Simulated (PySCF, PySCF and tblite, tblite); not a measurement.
# C₆H₆BrN: conformers and averaged spectra

Which conformers does C₆H₆BrN (`Nc1ccccc1Br`) populate, and what do their averaged NMR parameters look like?

Computed with tblite 0.8.0 (tight binding) and PySCF 2.14.0 (DFT, with response routines of our own); each step states its level. Atoms count from 0 throughout.

## 1. The starting structure

14 atoms, charge 0, multiplicity 1; geometry from: MMFF94s geometry.

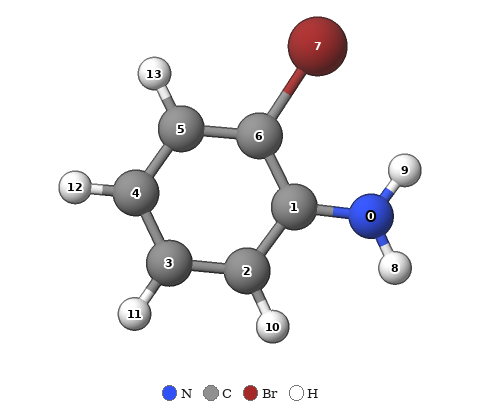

The starting geometry (nitrogen blue, carbon grey, bromine red, hydrogen white), atoms numbered.

## 2. GFN2-xTB relaxation, conformer 1

The job: settings as JSON, then the geometry in Å.

```
{"job": {"xc": "GFN2-xTB", "basis": "xTB", "kind": "relax"}, "charge": 0, "multiplicity": 1}
N     -2.272300    -0.030600    -0.174000
C     -0.903200    -0.019000    -0.059800
C     -0.203000    -1.243800     0.038200
C      1.181700    -1.268200     0.116900
C      1.912600    -0.092200     0.128800
C      1.246000     1.130800     0.019600
C     -0.143600     1.165400    -0.072100
Br    -0.985800     2.863600    -0.203900
H     -2.806700    -0.883900    -0.072900
H     -2.777200     0.856300    -0.180100
H     -0.765300    -2.179500     0.029000
H      1.692000    -2.234700     0.197000
H      2.993000    -0.117000     0.200500
H      1.831000     2.052200     0.010700
```

Launch:

```bash
$ OMP_NUM_THREADS=1 python ens_run.py task.json out
```

This one command runs the whole study; its stages follow in the order run.

The log of the run:

```text
step      E/eV     max force
  0    -623.07868    0.801
  1    -623.10668    0.468
  2    -623.12094    0.230
  3    -623.12587    0.200
  4    -623.12836    0.152
  5    -623.13049    0.101
  6    -623.13166    0.085
  7    -623.13270    0.105
  8    -623.13363    0.096
  9    -623.13437    0.078
 10    -623.13492    0.077
 11    -623.13547    0.065
 12    -623.13621    0.080
 13    -623.13707    0.093
 14    -623.13786    0.078
 15    -623.13846    0.063
 16    -623.13889    0.059
 17    -623.13934    0.064
 18    -623.13968    0.042
 19    -623.13986    0.028
 20    -623.13986    0.028
 21    -623.13992    0.025
 22    -623.14006    0.021
 23    -623.14010    0.017
 24    -623.14017    0.019
 25    -623.14021    0.024
 26    -623.14027    0.023
 27    -623.14031    0.019
 28    -623.14034    0.014
 29    -623.14037    0.015
 30    -623.14040    0.017
 31    -623.14043    0.014
 32    -623.14045    0.014
 33    -623.14047    0.012
 34    -623.14049    0.015
 35    -623.14052    0.015
 36    -623.14053    0.009
 37    -623.14054    0.008
 38    -623.14055    0.007
 39    -623.14056    0.009
 40    -623.14056    0.009
 41    -623.14057    0.007
 42    -623.14057    0.005
 43    -623.14058    0.007
 44    -623.14058    0.006
 45    -623.14058    0.005
 46    -623.14059    0.004
 47    -623.14059    0.005
 48    -623.14059    0.005
 49    -623.14059    0.004
```

Relaxing gained 0.062 eV and moved the atoms by 0.04 Å on average (rms).

## 3. DFT optimisation, start 1: PBE0-D3(BJ)/def2-SVP

The job: settings as JSON, then the geometry in Å.

```
{"job": {"kind": "geom", "xc": "PBE0", "basis": "def2-SVP", "d3": "d3bj", "grid": 1, "maxiter": 40}, "charge": 0, "multiplicity": 1}
N     -2.253531    -0.014417    -0.257973
C     -0.897024    -0.032645    -0.088168
C     -0.202163    -1.241705     0.021678
C      1.173005    -1.270791     0.125782
C      1.904166    -0.093636     0.125981
C      1.243047     1.117348     0.021038
C     -0.133061     1.138693    -0.082725
Br    -1.019863     2.834164    -0.213262
H     -2.764325    -0.847702    -0.024681
H     -2.732563     0.859443    -0.110366
H     -0.769347    -2.161104     0.019956
H      1.678945    -2.220695     0.209998
H      2.979076    -0.113569     0.208647
H      1.792960     2.046143     0.021930
```

The log of the run:

```text
step      E/eV     max force
  0    -77825.29106   0.8340
  1    -77825.32430   0.1316
  2    -77825.32515   0.0233
```

It took 42 s on 1 thread of Arm Neoverse V2, shared host; peak memory 0.63 GiB.

Relaxing gained 0.034 eV and moved the atoms by 0.02 Å on average (rms).

## 4. Shieldings, conformer 1: PBE0/pcSseg-1 in chloroform

The job: settings as JSON, then the geometry in Å.

```
{"job": {"xc": "PBE0", "basis": "pcSseg-1", "solvent": "chloroform", "kind": "nmr", "pop": true}, "charge": 0, "multiplicity": 1}
N     -2.268488    -0.012906    -0.265605
C     -0.908787    -0.031989    -0.105631
C     -0.204475    -1.246313     0.009784
C      1.178702    -1.275577     0.125978
C      1.917908    -0.092345     0.132474
C      1.247326     1.122924     0.023736
C     -0.138734     1.149130    -0.092126
Br    -1.021648     2.822196    -0.227179
H     -2.779592    -0.839195     0.010618
H     -2.738487     0.868130    -0.100352
H     -0.772751    -2.180575     0.001206
H      1.686076    -2.239568     0.212151
H      3.005598    -0.110701     0.222920
H      1.796674     2.066316     0.029862
```

The log of the run:

```text
coarse grid: 58368 points
cycle   1  E = -2860.1754183584  dE =  1.572e-01  |g| = 7.790e-01  |ddm| = 4.003e+00
cycle   2  E = -2860.1615963289  dE =  1.382e-02  |g| = 5.845e-01  |ddm| = 8.411e-01
cycle   3  E = -2860.2107484695  dE = -4.915e-02  |g| = 2.143e-01  |ddm| = 6.298e-01
cycle   4  E = -2860.2217331233  dE = -1.098e-02  |g| = 7.241e-02  |ddm| = 2.565e-01
cycle   5  E = -2860.2229461955  dE = -1.213e-03  |g| = 9.544e-03  |ddm| = 7.795e-02
cycle   6  E = -2860.2229700519  dE = -2.386e-05  |g| = 2.094e-03  |ddm| = 1.279e-02
cycle   7  E = -2860.2229707667  dE = -7.148e-07  |g| = 1.293e-03  |ddm| = 2.872e-03
final grid: 123552 points
cycle   8  E = -2860.2229624206  dE =  6.872e-07  |g| = 2.088e-03  |ddm| = 3.987e-03
cycle   9  E = -2860.2229603909  dE =  2.030e-06  |g| = 3.417e-03  |ddm| = 5.198e-03
cycle  10  E = -2860.2229636186  dE = -3.228e-06  |g| = 1.472e-04  |ddm| = 3.228e-03
cycle  11  E = -2860.2229636238  dE = -5.170e-09  |g| = 1.328e-05  |ddm| = 1.462e-04
cycle  12  E = -2860.2229636238  dE = -4.229e-11  |g| = 8.658e-06  |ddm| = 2.455e-05
converged SCF energy = -2860.2229636238

GIAO shielding tensors (ppm)
atom      isotropic    diamagn.    paramagn.     s11        s22        s33       span
  0 N      185.289     317.125    -131.836    152.768    173.355    229.742     76.974
  1 C       33.761     248.245    -214.484    -51.397      3.635    149.044    200.441
  2 C       66.431     253.172    -186.741    -20.023     58.788    160.530    180.553
  3 C       49.534     252.817    -203.284    -59.941     34.868    173.673    233.615
  4 C       62.970     253.780    -190.810    -37.300     54.910    171.301    208.601
  5 C       45.265     248.513    -203.249    -57.032     42.765    150.062    207.094
  6 C       63.458     254.361    -190.903     -8.680     85.441    113.611    122.291
  7 Br    2209.682    3121.770    -912.088   1758.296   1994.147   2876.603   1118.308
  8 H       27.308      30.267      -2.959     19.909     25.385     36.629     16.720
  9 H       26.920      31.402      -4.482     17.448     30.116     33.197     15.749
 10 H       24.379      30.826      -6.447     20.062     24.933     28.142      8.080
 11 H       23.935      29.517      -5.582     20.689     24.974     26.142      5.453
 12 H       24.457      29.402      -4.945     21.022     25.647     26.701      5.679
 13 H       23.708      29.590      -5.881     18.696     22.717     29.711     11.015
```

It took 36 s on 1 thread of Arm Neoverse V2, shared host; peak memory 1.1 GiB.

In short: HOMO -6.09 eV, LUMO -0.41 eV; dipole 2.34 D.

Orbitals, density, ELF and potential are computed afterwards from the orbital file.

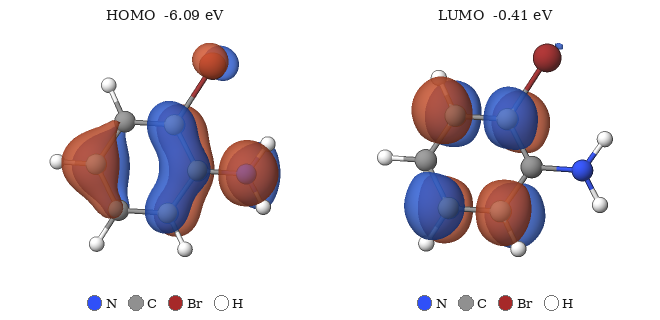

Frontier orbitals at PBE0/pcSseg-1; each surface holds 70 % of the orbital's density, blue and red mark the sign.

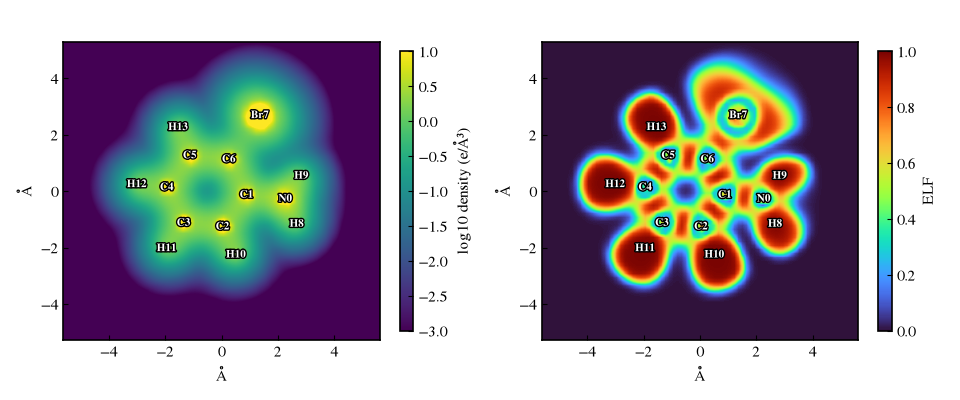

Density (left) and ELF (right) in a plane through or near 14 of the atoms.

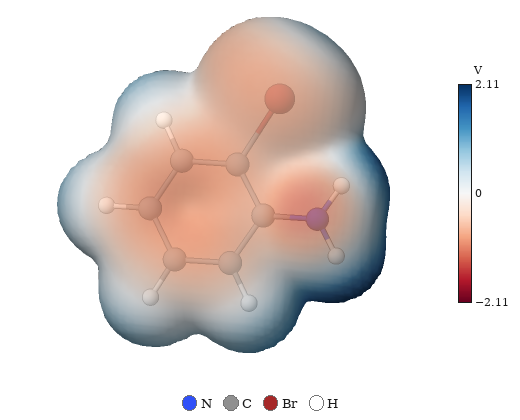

Electrostatic potential on the surface of density 0.002 e/bohr³; red is low, blue high. It runs from -0.94 V near N0 to 2.11 V near H8.

## 5. Single-point energy, conformer 1: PBE0/def2-TZVP in chloroform

The job, as its differences from that of step 4:

```diff
@@ -1,2 +1,2 @@
-{"job": {"xc": "PBE0", "basis": "pcSseg-1", "solvent": "chloroform", "kind": "nmr", "pop": true}, "charge": 0, "multiplicity": 1}
+{"job": {"xc": "PBE0", "basis": "def2-TZVP", "solvent": "chloroform", "kind": "sp"}, "charge": 0, "multiplicity": 1}
 N     -2.268488    -0.012906    -0.265605
```

The log of the run:

```text
coarse grid: 58368 points
cycle   1  E = -2860.5909966485  dE =  2.927e-01  |g| = 4.831e-01  |ddm| = 3.491e+00
cycle   2  E = -2860.5726057871  dE =  1.839e-02  |g| = 5.297e-01  |ddm| = 7.451e-01
cycle   3  E = -2860.6335600726  dE = -6.095e-02  |g| = 1.106e-01  |ddm| = 4.680e-01
cycle   4  E = -2860.6362518373  dE = -2.692e-03  |g| = 4.768e-02  |ddm| = 1.259e-01
cycle   5  E = -2860.6368238783  dE = -5.720e-04  |g| = 7.606e-03  |ddm| = 4.599e-02
cycle   6  E = -2860.6368397913  dE = -1.591e-05  |g| = 1.883e-03  |ddm| = 1.273e-02
cycle   7  E = -2860.6368405158  dE = -7.244e-07  |g| = 7.369e-04  |ddm| = 2.256e-03
final grid: 123552 points
cycle   8  E = -2860.6368307881  dE =  1.695e-07  |g| = 1.216e-03  |ddm| = 9.835e-03
cycle   9  E = -2860.6368300054  dE =  7.827e-07  |g| = 2.075e-03  |ddm| = 2.457e-03
cycle  10  E = -2860.6368311963  dE = -1.191e-06  |g| = 6.537e-05  |ddm| = 1.519e-03
cycle  11  E = -2860.6368311974  dE = -1.072e-09  |g| = 1.242e-05  |ddm| = 6.778e-05
cycle  12  E = -2860.6368311974  dE = -3.502e-11  |g| = 6.174e-06  |ddm| = 3.928e-05
converged SCF energy = -2860.6368311974
```

Run time: 33 s. Hardware: 1 thread of Arm Neoverse V2, shared host; peak memory 1.3 GiB.

In short: HOMO -6.05 eV, LUMO -0.41 eV; dipole 2.38 D.

## 6. Couplings, conformer 1: B3LYP/pcSseg-1+pcJ-1

The job, as its differences from that of step 5:

```diff
@@ -1,2 +1,2 @@
-{"job": {"xc": "PBE0", "basis": "def2-TZVP", "solvent": "chloroform", "kind": "sp"}, "charge": 0, "multiplicity": 1}
+{"job": {"xc": "B3LYP", "basis": {"default": "pcSseg-1", "H": "pcJ-1"}, "nuclei": ["H", "F", "P", "Si", "B"], "kind": "j"}, "charge": 0, "multiplicity": 1}
 N     -2.268488    -0.012906    -0.265605
```

The log of the run:

```text
coarse grid: 58368 points
cycle   1  E = -2860.8381739548  dE =  9.599e-02  |g| = 8.474e-01  |ddm| = 3.842e+00
cycle   2  E = -2860.8013267321  dE =  3.685e-02  |g| = 7.160e-01  |ddm| = 9.874e-01
cycle   3  E = -2860.8814393469  dE = -8.011e-02  |g| = 2.652e-01  |ddm| = 8.122e-01
cycle   4  E = -2860.8982522317  dE = -1.681e-02  |g| = 1.057e-01  |ddm| = 3.495e-01
cycle   5  E = -2860.9010305706  dE = -2.778e-03  |g| = 1.691e-02  |ddm| = 1.189e-01
cycle   6  E = -2860.9011098132  dE = -7.924e-05  |g| = 2.390e-03  |ddm| = 2.441e-02
cycle   7  E = -2860.9011106622  dE = -8.489e-07  |g| = 1.868e-03  |ddm| = 4.271e-03
final grid: 123552 points
cycle   8  E = -2860.9011042345  dE =  2.522e-06  |g| = 3.536e-03  |ddm| = 5.882e-03
cycle   9  E = -2860.9010937259  dE =  1.051e-05  |g| = 7.004e-03  |ddm| = 1.030e-02
cycle  10  E = -2860.9011077324  dE = -1.401e-05  |g| = 3.315e-04  |ddm| = 7.005e-03
cycle  11  E = -2860.9011077564  dE = -2.404e-08  |g| = 4.339e-05  |ddm| = 2.853e-04
cycle  12  E = -2860.9011077568  dE = -3.693e-10  |g| = 7.876e-06  |ddm| = 3.724e-05
converged SCF energy = -2860.9011077568

Indirect spin-spin couplings (Hz)
  i      j    bonds     total        FC       PSO       DSO        SD
  8 H    9 H    2      1.811     1.145     5.453    -4.787         -
  8 H   12 H    6     -0.211    -0.005     1.034    -1.240         -
  8 H   13 H    5      0.389     0.708     1.311    -1.630         -
  9 H   11 H    5      0.334     0.508     1.252    -1.426         -
  9 H   12 H    6     -0.227     0.044     1.040    -1.312         -
  9 H   13 H    5     -0.534     0.000     0.906    -1.440         -
 10 H   11 H    3      8.933     9.105     0.047    -0.220         -
 10 H   12 H    4      1.047     1.313     1.463    -1.728         -
 11 H   12 H    3      8.157     8.333     0.217    -0.394         -
 11 H   13 H    4      1.048     1.244     1.481    -1.677         -
 12 H   13 H    3      9.179     9.178     0.136    -0.135         -
```

Run time: 40 s. Hardware: 1 thread of Arm Neoverse V2, shared host; peak memory 1.1 GiB.

This run: HOMO -5.84 eV, LUMO -0.52 eV; dipole 1.87 D.

(Continued in part 2 of 2.)
